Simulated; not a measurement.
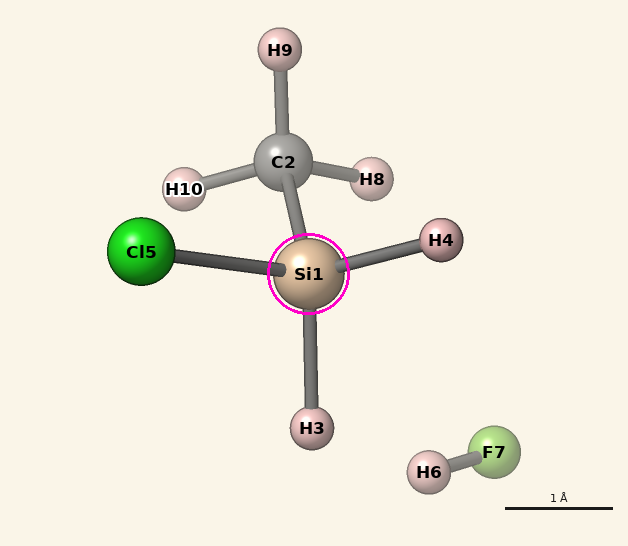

Orthographic view. Depth is shown by fading: the farther an atom, the more it takes the colour of the background. The computed structure is the end point of a PBE0-D4/def2-TZVP optimisation.

### Which atoms are bonded to the circled atom?

The circled atom is Si1; it is bonded to C2, H3, H4, Cl5.

### Which two atoms are farthest apart in space?

Cl5 and F7, 5.30 Å.

### Of Si1 and C2, which is nearer the viewer?

Si1; the bond to C2 points away from the viewer, so it looks shorter than its 1.85 Å.

### Which atom is nearest the viewer?

Cl5, 2.2 Å in front of the mean position.

Time and hardware: the PBE0-D4/def2-TZVP run behind this (10 atoms in its input) needed 7.8 min of wall time on 4 threads of AMD EPYC. The host was shared with other jobs. The program was a development build.
